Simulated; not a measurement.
# C3H8AlCl: molecular dynamics, part 2 of 2

The plan is to follow the molecule's vibrations and see whether its bonds hold. The start is relaxed first. Runs: 241 steps of 0.5 fs under a Langevin thermostat at 300 K; 250 steps of 1 fs at constant energy (fourth-order Milne integrator), with velocities drawn for 100 K. SMILES of the start: [CH3][Al]([CH3])[CH2]Cl.

RKS PBE0/STO-3G.

### 7 Snapshots as a file

Extended XYZ, with forces in eV/Å:

```xyz
13
time_fs=15.0 T=197 dE=0.1928
C    -1.643   -0.774    0.548   -0.586   -0.416   -0.438
Al    0.000   -0.080   -0.081   -0.059   -0.034    0.525
C     1.661   -0.916    0.177    1.056    0.558    0.153
C    -0.061    1.526   -1.053    0.222    0.297   -1.473
Cl    0.167    2.350    0.584    0.128    0.502    0.901
H    -2.383   -0.019    0.763   -0.323    0.851   -0.125
H    -1.550   -1.288    1.506    0.153   -0.650   -0.214
H    -2.136   -1.421   -0.216    0.528    0.070    0.821
H     1.760   -1.551   -0.703    0.561   -0.311   -0.105
H     2.557   -0.247    0.241   -0.942   -0.507   -0.358
H     1.719   -1.557    1.055   -0.183   -0.252    0.118
H     0.718    1.933   -1.730   -0.127   -0.315    0.345
H    -1.028    1.870   -1.416   -0.429    0.207   -0.151
13
time_fs=30.0 T=205 dE=0.2331
C    -1.699   -0.823    0.475    0.645    2.791    1.519
Al    0.011   -0.094   -0.057   -0.462    0.363   -0.530
C     1.710   -0.954    0.129   -1.103   -1.252   -0.133
C    -0.054    1.588   -1.026   -1.294   -0.444    0.057
Cl    0.188    2.374    0.672    0.071   -0.003    0.100
H    -2.412    0.027    0.710    0.838   -1.156   -0.428
H    -1.618   -1.411    1.396   -0.204   -0.360   -0.416
H    -2.099   -1.366   -0.346   -0.742   -1.093   -0.736
H     2.025   -1.543   -0.769   -0.323    0.454    0.881
H     2.490   -0.284    0.382    1.186    1.200   -0.040
H     1.657   -1.617    1.005    0.013   -0.343   -0.442
H     0.787    1.907   -1.636    0.453    0.320   -0.250
H    -1.008    2.034   -1.432    0.923   -0.478    0.419
13
time_fs=45.0 T=194 dE=0.3026
C    -1.711   -0.803    0.428    0.966   -2.627   -2.276
Al   -0.005   -0.094   -0.068    0.312    0.195    0.132
C     1.714   -0.956    0.133    0.502    1.882   -0.558
C    -0.030    1.616   -0.967    2.616   -0.165    0.368
Cl    0.228    2.385    0.755   -0.174   -0.256   -0.068
H    -2.458   -0.115    0.702   -1.215    1.314    0.678
H    -1.668   -1.621    1.147    0.150    0.275    0.635
H    -2.119   -1.360   -0.475    0.443    1.015    0.809
H     2.021   -1.360   -0.826   -0.061   -0.301   -0.591
H     2.531   -0.196    0.343   -1.148   -1.096    0.268
H     1.758   -1.789    0.818    0.071   -0.155    0.704
H     0.847    2.041   -1.546   -0.952   -0.733    0.460
H    -0.923    2.061   -1.331   -1.510    0.652   -0.562
13
time_fs=60.0 T=190 dE=0.3383
C    -1.695   -0.803    0.357   -0.863    0.494    1.142
Al    0.005   -0.087   -0.036   -0.703   -0.162   -0.682
C     1.669   -0.901    0.115    0.020   -1.284   -1.193
C     0.032    1.621   -0.852   -2.328    0.229   -1.142
Cl    0.284    2.397    0.809    0.164    0.356    0.505
H    -2.307    0.002    0.853    0.511   -1.111   -0.146
H    -1.674   -1.708    0.973    0.166    0.394    0.649
H    -2.304   -1.143   -0.463   -0.109    0.246   -1.173
H     2.030   -1.204   -0.891   -0.267    0.184    0.453
H     2.339   -0.130    0.431    1.073    0.213    0.810
H     1.696   -1.815    0.722    0.305    0.517    0.257
H     0.827    1.932   -1.526    0.432    0.336   -0.066
H    -0.971    2.020   -1.244    1.599   -0.411    0.587
13
time_fs=75.5 T=289 dE=0.1804
C    -1.724   -0.801    0.374    1.042   -1.352   -0.014
Al   -0.010   -0.110   -0.059    0.821   -0.140    0.297
C     1.727   -0.924    0.118    0.640    0.288   -0.499
C     0.074    1.619   -0.827    0.299    0.591    0.763
Cl    0.353    2.428    0.889   -0.257   -0.466   -0.675
H    -2.297   -0.175    1.034   -0.452    0.549    0.360
H    -1.632   -1.804    0.863   -0.340    0.823   -0.661
H    -2.253   -0.889   -0.581   -0.353   -0.277    0.247
H     2.175   -1.190   -0.885   -0.564    0.229    1.168
H     2.456   -0.237    0.608   -0.563   -0.254   -0.468
H     1.735   -1.819    0.742   -0.093   -0.275   -0.137
H     0.945    1.942   -1.393    0.441   -0.016   -0.286
H    -0.795    2.115   -1.246   -0.620    0.301   -0.095
13
time_fs=90.5 T=212 dE=0.3753
C    -1.769   -0.854    0.390    1.208    1.869   -0.374
Al    0.011   -0.140   -0.053   -0.214    0.608    0.047
C     1.760   -0.935    0.123   -0.898   -0.370    3.053
C     0.154    1.691   -0.783    0.676   -1.016    0.028
Cl    0.417    2.461    0.907   -0.097   -0.025   -0.080
H    -2.252   -0.269    1.188    0.179    0.077   -0.252
H    -1.714   -1.862    0.769   -0.272   -0.784   -0.398
H    -2.385   -0.716   -0.522    0.051   -0.752    0.611
H     2.202   -1.126   -0.818    0.828   -0.455   -1.407
H     2.439   -0.302    0.706   -0.051    0.720   -0.568
H     1.817   -1.843    0.769   -0.540    0.129   -1.096
H     1.092    1.939   -1.361   -1.076   -0.125    0.445
H    -0.730    2.184   -1.218    0.206    0.124   -0.008
13
time_fs=105.5 T=174 dE=0.2656
C    -1.685   -0.853    0.380   -0.115   -0.528    1.475
Al    0.025   -0.149   -0.036    0.611   -0.078   -0.464
C     1.757   -0.929    0.146    0.166    0.414   -2.295
C     0.213    1.631   -0.702   -1.908   -0.079    0.654
Cl    0.467    2.495    0.916    0.049    0.114    0.475
H    -2.037   -0.308    1.283    0.176   -0.443   -0.280
H    -1.665   -1.932    0.644    0.136    0.668   -0.017
H    -2.504   -0.750   -0.316   -0.122    0.293   -0.830
H     2.215   -1.101   -0.889   -0.816    0.122    1.583
H     2.425   -0.211    0.619    0.193    0.015    0.368
H     1.779   -1.860    0.673    0.235   -0.832    0.553
H     1.059    1.909   -1.283    1.153    0.267   -1.022
H    -0.702    2.094   -1.106    0.242    0.067   -0.199
13
time_fs=120.5 T=185 dE=0.3725
C    -1.574   -0.872    0.426   -1.528    0.392   -1.737
Al    0.083   -0.164   -0.040    0.959    0.425    0.250
C     1.803   -0.966    0.183   -0.762   -0.664    1.069
C     0.180    1.638   -0.687    1.246    1.125   -0.789
Cl    0.493    2.538    0.950   -0.163   -0.396   -0.573
H    -1.999   -0.458    1.337   -0.118    0.036    0.165
H    -1.595   -1.943    0.472    0.157   -0.911    0.476
H    -2.282   -0.643   -0.423    0.531    0.039    1.116
H     2.199   -1.278   -0.749    0.550   -0.141   -1.752
H     2.519   -0.213    0.563   -0.240   -0.802    0.412
H     1.772   -1.946    0.740    0.264    1.589    0.171
H     1.114    1.842   -1.295   -0.757   -0.203    0.731
H    -0.605    2.228   -1.206   -0.139   -0.488    0.459
```

Reading of run 1. Against a set 300 K the second half averages 210 K with a spread of 41 K; 23 meV/atom has gone into potential energy, and a thermostat that acts over some 100 fs has not made it up in 120 fs. The bonding pattern survives the run.

### 8 Run 2

250 steps of 1 fs at constant energy (fourth-order milne integrator), with velocities drawn for 100 K, starting from the last frame of an earlier run, with new velocities.

The input, input.yaml:

```yaml
crystal:
  periodic: [false, false, false]
  atoms:
    - { symbol: C, position_ang: [-1.573754, -0.87151, 0.425602] }
    - { symbol: Al, position_ang: [0.083349, -0.163576, -0.039634] }
    - { symbol: C, position_ang: [1.803102, -0.96621, 0.182903] }
    - { symbol: C, position_ang: [0.179963, 1.638013, -0.687183] }
    - { symbol: Cl, position_ang: [0.492771, 2.537559, 0.950443] }
    - { symbol: H, position_ang: [-1.999331, -0.457552, 1.337103] }
    - { symbol: H, position_ang: [-1.595412, -1.943289, 0.472495] }
    - { symbol: H, position_ang: [-2.28204, -0.643223, -0.422999] }
    - { symbol: H, position_ang: [2.198513, -1.278306, -0.749004] }
    - { symbol: H, position_ang: [2.518854, -0.212629, 0.56273] }
    - { symbol: H, position_ang: [1.772471, -1.94582, 0.740293] }
    - { symbol: H, position_ang: [1.113575, 1.841999, -1.294795] }
    - { symbol: H, position_ang: [-0.604857, 2.227642, -1.205844] }
basis:
  gaussian: { orbitals: STO-3G }
hamiltonian:
  xc: pbe0
md:
  timestep: 1.0
  n_steps: 250
  ensemble: nve_milne
  temperature: 100.0
  initial_velocities: maxwell_boltzmann
  seed: 447905
```

Started as:

```bash
$ dft run input.yaml --threads 1 --pin off --max-ram 2048MiB --backend cpu --events-out ev --progress --plain --runs-dir out
```

Standard output (excerpt; [...] marks lines left out):

```text
Warning: RAYON_NUM_THREADS=1 ignored (pool sized by the plan → 1); use --threads N
[...]
Functional definition: PBE0
[...]
565 factors; integrals over basis functions are off by at most 1.8e-5 eV
[...]
mean field -22097.93477572 eV, -812.0841244896 hartree, gradient 2.0e-5 eV, S^2 0.000000; 0 other end points of the search recorded, 0 dependent functions left out
[...]
reference -22097.93479646 eV, -812.0841252516 hartree; 28, 28 occupied and 13, 13 virtual orbitals, 565 factors
md step     0: t =     0.00 fs  T =   100.0 K  F+E_penalty+E_count = -22097.93477572 eV  E_kin = 0.142186 eV  conserved = -22097.79258972 eV  (21 SCF iters)
[...]
md step    18: t =    18.00 fs  T =   144.0 K  F+E_penalty+E_count = -22097.99775560 eV  E_kin = 0.204766 eV  conserved = -22097.79298911 eV  (25 SCF iters)
[...]
md step    36: t =    36.00 fs  T =   225.6 K  F+E_penalty+E_count = -22098.11596200 eV  E_kin = 0.320762 eV  conserved = -22097.79520026 eV  (25 SCF iters)
[...]
md step    54: t =    54.00 fs  T =   218.6 K  F+E_penalty+E_count = -22098.10573919 eV  E_kin = 0.310835 eV  conserved = -22097.79490466 eV  (25 SCF iters)
[...]
md step    72: t =    72.00 fs  T =   171.4 K  F+E_penalty+E_count = -22098.03734252 eV  E_kin = 0.243686 eV  conserved = -22097.79365670 eV  (24 SCF iters)
md step    73: t =    73.00 fs  T =   196.6 K  F+E_penalty+E_count = -22098.07356844 eV  E_kin = 0.279501 eV  conserved = -22097.79406717 eV  (25 SCF iters)
md step    74: t =    74.00 fs  T =   205.5 K  F+E_penalty+E_count = -22098.08749029 eV  E_kin = 0.292216 eV  conserved = -22097.79527386 eV  (24 SCF iters)
```

### 9 More of the same log: dynamics from the last frame of an earlier run

Output, continued (excerpt; [...] marks lines left out):

```text
md step    75: t =    75.00 fs  T =   174.6 K  F+E_penalty+E_count = -22098.04071738 eV  E_kin = 0.248272 eV  conserved = -22097.79244543 eV  (25 SCF iters)
[...]
md step    99: t =    99.00 fs  T =   209.4 K  F+E_penalty+E_count = -22098.09250960 eV  E_kin = 0.297701 eV  conserved = -22097.79480880 eV  (25 SCF iters)
[...]
md step   123: t =   123.00 fs  T =   198.2 K  F+E_penalty+E_count = -22098.07674312 eV  E_kin = 0.281854 eV  conserved = -22097.79488892 eV  (24 SCF iters)
[...]
md step   147: t =   147.00 fs  T =   128.5 K  F+E_penalty+E_count = -22097.97666016 eV  E_kin = 0.182689 eV  conserved = -22097.79397083 eV  (25 SCF iters)
[...]
md step   171: t =   171.00 fs  T =   154.3 K  F+E_penalty+E_count = -22098.01227475 eV  E_kin = 0.219360 eV  conserved = -22097.79291474 eV  (25 SCF iters)
md step   172: t =   172.00 fs  T =   122.3 K  F+E_penalty+E_count = -22097.96840512 eV  E_kin = 0.173919 eV  conserved = -22097.79448632 eV  (24 SCF iters)
md step   173: t =   173.00 fs  T =   149.4 K  F+E_penalty+E_count = -22098.00627709 eV  E_kin = 0.212430 eV  conserved = -22097.79384684 eV  (24 SCF iters)
```

### 10 More of the same log: dynamics from the last frame of an earlier run

The log, continued (excerpt; [...] marks lines left out):

```text
md step   174: t =   174.00 fs  T =   193.4 K  F+E_penalty+E_count = -22098.07015702 eV  E_kin = 0.274923 eV  conserved = -22097.79523427 eV  (25 SCF iters)
[...]
md step   193: t =   193.00 fs  T =   214.9 K  F+E_penalty+E_count = -22098.09812688 eV  E_kin = 0.305494 eV  conserved = -22097.79263248 eV  (24 SCF iters)
[...]
md step   212: t =   212.00 fs  T =   222.2 K  F+E_penalty+E_count = -22098.11094421 eV  E_kin = 0.315923 eV  conserved = -22097.79502144 eV  (24 SCF iters)
[...]
md step   231: t =   231.00 fs  T =   233.0 K  F+E_penalty+E_count = -22098.12512968 eV  E_kin = 0.331248 eV  conserved = -22097.79388210 eV  (24 SCF iters)
[...]
md step   249: t =   249.00 fs  T =   178.8 K  F+E_penalty+E_count = -22098.04943837 eV  E_kin = 0.254280 eV  conserved = -22097.79515838 eV  (24 SCF iters)
[...]
Atom 3 at     0.169004     1.748529    -0.738444 Å, force    -0.260765    -0.488415    -0.395603 eV/Å
Atom 4 at     0.462923     2.441930     0.960650 Å, force     0.118753     0.116033     0.463229 eV/Å
Atom 5 at    -2.392141    -0.254611     0.140585 Å, force    -0.387111     0.296437    -0.230124 eV/Å
Atom 6 at    -1.554689    -0.903399     1.521898 Å, force    -0.166405    -0.040327     0.678403 eV/Å
Atom 7 at    -1.597934    -1.840791     0.057106 Å, force    -0.084811     0.650394     0.154702 eV/Å
Atom 8 at     2.029548    -1.510869    -0.780420 Å, force     0.047730    -0.487804    -0.962752 eV/Å
Atom 9 at     2.586322    -0.405421     0.383390 Å, force     0.262165     0.195889     0.467072 eV/Å
Atom 10 at     1.662640    -1.872661     0.889438 Å, force     0.222725     1.004834    -0.613818 eV/Å
Atom 11 at     0.948988     2.183714    -1.390322 Å, force     0.151661    -0.389511     0.255613 eV/Å
Atom 12 at    -0.774743     2.218992    -1.066381 Å, force    -0.056384    -0.262437     0.125346 eV/Å
Dipole moment:    -0.068211    -0.310869    -0.359249 e Å
```

Wall time 12 min (1 thread of Intel Xeon Platinum 8375C at 2.90GHz (Ice Lake), shared host); peak memory 0.21 GiB.

### 11 Frames and traces

One step in 10; energies are changes from step 0:

```tsv
time (fs)	T (K)	potential energy change (meV/atom)	total energy change (meV/atom)
0.0	100	0.0	0.00
10.0	122	-2.5	-0.08
20.0	104	-0.7	-0.19
30.0	161	-6.7	-0.04
40.0	147	-5.3	-0.14
50.0	189	-9.8	-0.09
60.0	167	-7.3	0.01
70.0	185	-9.5	-0.16
80.0	186	-9.4	0.03
90.0	147	-5.3	-0.20
100.0	194	-10.4	-0.09
110.0	131	-3.5	-0.15
120.0	224	-13.7	-0.16
130.0	127	-3.1	-0.11
140.0	249	-16.5	-0.22
150.0	172	-8.0	-0.10
160.0	254	-16.9	-0.07
170.0	204	-11.5	-0.10
180.0	206	-11.6	0.01
190.0	204	-11.6	-0.21
200.0	120	-2.2	-0.06
210.0	175	-8.4	-0.24
220.0	93	0.6	-0.16
230.0	190	-9.9	-0.13
240.0	144	-5.0	-0.20
250.0	233	-14.6	-0.12
```

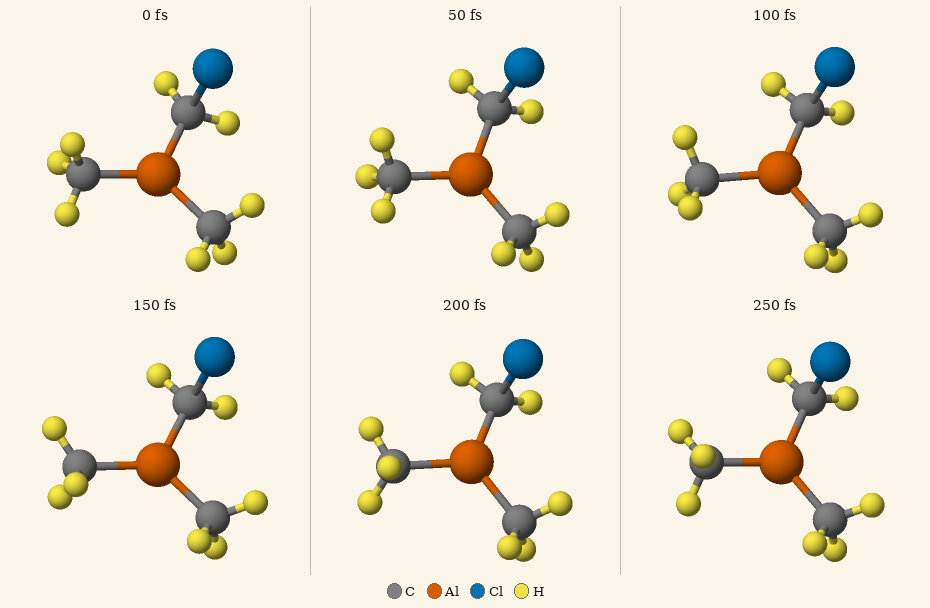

Six frames of the run, seen from a chosen angle. Sticks join atoms within a bonding distance in each frame.

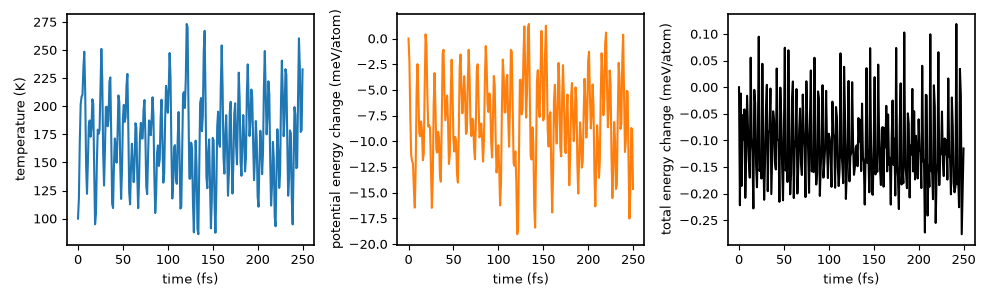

Time series of the run, each on its own scale.

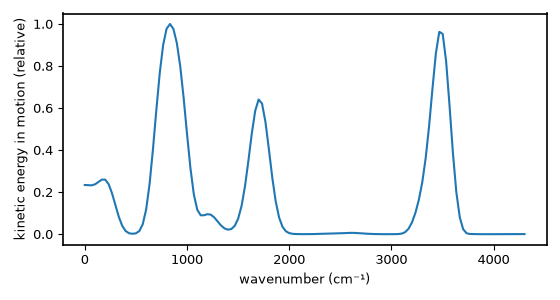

Power spectrum of the mass-weighted velocities; a run of 250 fs resolves no finer than about 270 cm⁻¹.

Maxima of the velocity power spectrum (cm⁻¹, relative height; resolution about 270 cm⁻¹): 170 (26), 830 (100), 1200 (10), 1700 (64), 3470 (96).

### 12 Snapshots as a file

Positions (Å) and forces (eV/Å):

```xyz
13
time_fs=31.0 T=199 dE=-0.1410
C    -1.586   -0.903    0.391   -0.353    0.258   -0.519
Al    0.117   -0.146   -0.060    0.312   -0.648    1.136
C     1.804   -1.055    0.199   -0.504   -0.406    0.095
C     0.114    1.669   -0.648   -0.085    0.305    0.094
Cl    0.506    2.567    0.947    0.088   -0.211   -0.233
H    -2.100   -0.358    1.195    0.210    0.171   -0.147
H    -1.572   -1.950    0.725    0.046    0.136   -0.447
H    -2.238   -0.791   -0.510    0.278   -0.467    0.758
H     2.178   -1.369   -0.793    0.000   -0.330    0.559
H     2.600   -0.483    0.657    0.248    0.971   -0.125
H     1.747   -1.912    0.901   -0.374   -0.001   -0.955
H     0.930    1.914   -1.356   -0.464    0.375    0.097
H    -0.864    2.104   -0.941    0.597   -0.151   -0.314
13
time_fs=62.0 T=132 dE=-0.0477
C    -1.561   -0.945    0.347    0.203    0.037    1.106
Al    0.145   -0.108   -0.027   -0.335   -1.542    0.331
C     1.751   -1.117    0.201    0.213    0.928   -2.952
C     0.107    1.690   -0.622   -1.597    0.102   -0.347
Cl    0.511    2.577    0.936    0.369    0.294    0.204
H    -2.172   -0.265    0.990    0.442   -0.720   -0.209
H    -1.500   -1.962    0.832    0.026    1.334   -0.371
H    -2.162   -1.078   -0.543   -0.188   -0.070   -0.636
H     2.088   -1.514   -0.814   -0.364    0.715    1.363
H     2.554   -0.492    0.579    0.401   -0.034    0.205
H     1.639   -1.979    0.799   -0.196   -1.238    1.274
H     0.658    2.079   -1.472    0.951    0.219   -0.063
H    -0.935    1.992   -0.828    0.076   -0.025    0.095
13
time_fs=94.0 T=170 dE=-0.1019
C    -1.539   -0.982    0.335   -0.816    0.454   -0.365
Al    0.116   -0.126    0.002   -0.161   -0.618   -0.393
C     1.733   -1.101    0.153    0.662    0.475    1.336
C     0.096    1.698   -0.640    1.008   -1.101    1.369
Cl    0.522    2.594    0.944   -0.005   -0.077   -0.082
H    -2.179   -0.211    0.796   -0.272   -0.485   -0.202
H    -1.559   -1.858    0.985    0.333    0.024    0.166
H    -2.022   -1.307   -0.613    0.213    0.422    0.549
H     2.112   -1.508   -0.762    0.039   -0.310   -1.193
H     2.519   -0.371    0.459   -0.313   -0.887    0.294
H     1.689   -1.978    0.849    0.097    1.158   -0.309
H     0.914    1.922   -1.319    0.142    0.443   -0.523
H    -0.836    2.124   -0.946   -0.927    0.503   -0.647
13
time_fs=125.0 T=136 dE=-0.0521
C    -1.591   -0.993    0.350   -0.631    0.348   -1.220
Al    0.077   -0.161   -0.008    0.052   -0.245   -0.303
C     1.770   -1.042    0.112    0.156    0.298    3.110
C     0.153    1.671   -0.632    1.096   -0.171    0.499
Cl    0.528    2.603    0.958   -0.293   -0.265   -0.396
H    -2.324   -0.236    0.619   -0.279    0.301    0.139
H    -1.559   -1.677    1.183    0.057   -0.695    0.266
H    -2.036   -1.500   -0.550    0.681    0.226    0.977
H     2.113   -1.431   -0.825    0.383   -0.631   -0.733
H     2.492   -0.277    0.441    0.067    0.038   -0.546
H     1.891   -1.803    0.958   -0.647    0.688   -1.791
H     1.034    1.877   -1.248    0.415   -0.105   -0.084
H    -0.639    2.199   -1.145   -1.056    0.213    0.082
13
time_fs=156.0 T=195 dE=-0.1366
C    -1.636   -0.952    0.360    1.171   -0.316    0.609
Al    0.083   -0.161   -0.033   -0.239   -0.465    0.163
C     1.784   -0.991    0.131   -0.214   -1.050   -1.935
C     0.210    1.644   -0.609   -0.934    0.372    0.277
Cl    0.520    2.588    0.956   -0.063   -0.029    0.253
H    -2.472   -0.275    0.514   -0.071    0.236   -0.112
H    -1.498   -1.520    1.293   -0.215    0.182   -0.010
H    -1.925   -1.712   -0.362   -0.142   -0.017   -0.450
H     2.067   -1.483   -0.849   -0.369    0.746    0.980
H     2.550   -0.243    0.316    0.307   -0.044    0.409
H     1.817   -1.813    0.836    0.251    0.046    0.628
H     1.031    1.959   -1.251    0.038   -0.010   -0.552
H    -0.770    2.009   -0.967    0.481    0.349   -0.260
13
time_fs=188.0 T=211 dE=-0.1592
C    -1.591   -0.905    0.383    0.813    0.461    0.546
Al    0.121   -0.133   -0.034   -0.324    0.678    0.114
C     1.775   -1.038    0.138    0.362   -0.044   -1.032
C     0.139    1.685   -0.643   -0.437    0.724   -1.180
Cl    0.508    2.552    0.960   -0.143   -0.005   -0.013
H    -2.483   -0.282    0.288    0.215    0.243    0.019
H    -1.582   -1.339    1.386   -0.086    0.109    0.118
H    -1.723   -1.736   -0.274   -0.317   -1.008   -0.796
H     2.009   -1.548   -0.819   -0.086    0.176    0.451
H     2.692   -0.502    0.426   -0.529    0.252   -0.078
H     1.626   -1.812    0.861    0.125   -0.991    0.744
H     0.898    2.068   -1.367   -0.212   -0.459    0.518
H    -0.843    2.076   -1.024    0.620   -0.136    0.591
13
time_fs=219.0 T=102 dE=-0.0062
C    -1.512   -0.848    0.414    0.095   -1.075   -1.286
Al    0.145   -0.111   -0.028    0.222    2.321   -0.506
C     1.760   -1.084    0.138   -1.200   -0.416    3.150
C     0.069    1.752   -0.713    1.366   -0.847    0.169
Cl    0.491    2.505    0.963   -0.228   -0.140   -0.085
H    -2.360   -0.247    0.127   -0.430    0.393   -0.153
H    -1.642   -1.135    1.433   -0.042   -0.310    1.095
H    -1.554   -1.777   -0.191   -0.340    0.283    0.426
H     1.972   -1.610   -0.744    0.738   -0.947   -1.828
H     2.652   -0.572    0.509   -0.124    0.116   -0.282
H     1.501   -1.878    0.908    0.642    0.909   -0.979
H     0.945    2.077   -1.339   -0.993   -0.137    0.218
H    -0.869    2.236   -1.047    0.295   -0.150    0.061
13
time_fs=250.0 T=233 dE=-0.1903
C    -1.514   -0.803    0.447   -0.169   -1.358   -0.206
Al    0.136   -0.086   -0.032    0.277    1.730   -0.922
C     1.741   -1.040    0.139    0.045   -0.967    1.186
C     0.169    1.748   -0.738   -0.261   -0.488   -0.396
Cl    0.463    2.442    0.961    0.119    0.116    0.463
H    -2.392   -0.255    0.141   -0.387    0.296   -0.230
H    -1.555   -0.903    1.522   -0.166   -0.040    0.678
H    -1.598   -1.841    0.057   -0.085    0.650    0.155
H     2.030   -1.511   -0.780    0.048   -0.488   -0.963
H     2.586   -0.405    0.383    0.262    0.196    0.467
H     1.663   -1.873    0.889    0.223    1.005   -0.614
H     0.949    2.184   -1.390    0.152   -0.390    0.256
H    -0.775    2.219   -1.066   -0.056   -0.262    0.125
```

Reading of run 2. The temperature starts at 100 K and averages 169 K in the second half, where it ranges from 86 to 267 K; the start was no minimum (force components up to 1.8 eV/Å), and the potential energy that it sheds (8 meV/atom) turns into motion, which in so few atoms is no thermal temperature. The total energy strays from its start by at most 0.28 meV/atom, 1.5 % of the mean kinetic energy, so a step of 1 fs is short enough over this time. The bonding pattern survives the run.

### 13 What came out

The summary covers parts 1 to 2.

| quantity | value |
| --- | --- |
| relaxation of the start | 24 moves, 0.830 eV lower |
| run 1: length | 241 steps of 0.5 fs |
| run 1: temperature, first and last step | 277 and 185 K |
| run 1: temperature, second half | mean 210 K, from 113 to 293 K |
| run 1: potential energy, second half | +23 meV/atom from this run's first step |
| run 1: bonds formed or broken | 0 |
| run 2: length | 250 steps of 1 fs |
| run 2: temperature, first and last step | 100 and 233 K |
| run 2: temperature, second half | mean 169 K, from 86 to 267 K |
| run 2: potential energy, second half | -8 meV/atom from this run's first step |
| run 2: largest change of the total energy | 0.28 meV/atom |
| run 2: bonds formed or broken | 0 |

In words: Mean temperatures of the second halves: 210 K, 169 K. No bond formed or broke in any run. A run of 250 fs with 13 atoms shows the motion but fixes no equilibrium value. The nuclei move classically, without zero-point motion, which matters most for hydrogen. The basis is very small, so the numbers are rough.
